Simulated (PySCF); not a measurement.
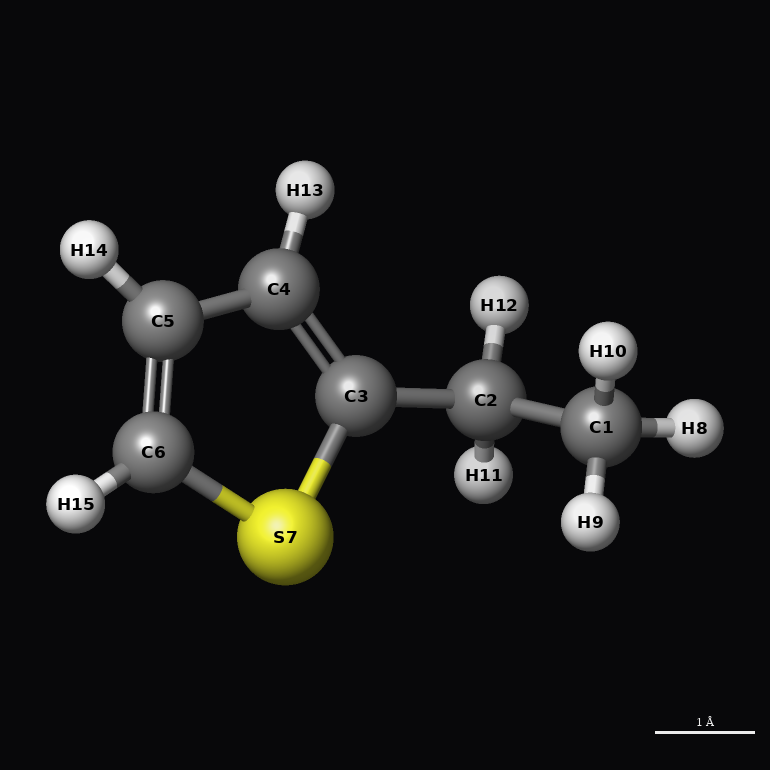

The atoms are numbered. The computed structure is the end point of a PBE0-D3(BJ)/def2-SVP optimisation. No frequency run is at hand to confirm it as a minimum.

Estimate the angles C1–C2–C3, C2–C1–H8, C2–C1–H9, C2–C3–C4, C3–C2–H11, C3–C4–H13, C3–S7–C6, C4–C3–S7, C4–C5–C6, C5–C6–S7, C5–C6–H15, S7–C6–H15.

```json
{"angle": "C1–C2–C3", "degrees": "113.8"}
{"angle": "C2–C1–H8", "degrees": "111.1"}
{"angle": "C2–C1–H9", "degrees": "111.1"}
{"angle": "C2–C3–C4", "degrees": "128.6"}
{"angle": "C3–C2–H11", "degrees": "109.8"}
{"angle": "C3–C4–H13", "degrees": "122.4"}
{"angle": "C3–S7–C6", "degrees": "92.5"}
{"angle": "C4–C3–S7", "degrees": "110.2"}
{"angle": "C4–C5–C6", "degrees": "112.4"}
{"angle": "C5–C6–S7", "degrees": "111.4"}
{"angle": "C5–C6–H15", "degrees": "128.3"}
{"angle": "S7–C6–H15", "degrees": "120.2"}
```

Cost: the PBE0-D3(BJ)/def2-SVP geometry optimisation behind this (15 atoms in its input) needed 48 s (wall time) on one thread (processor not recorded).
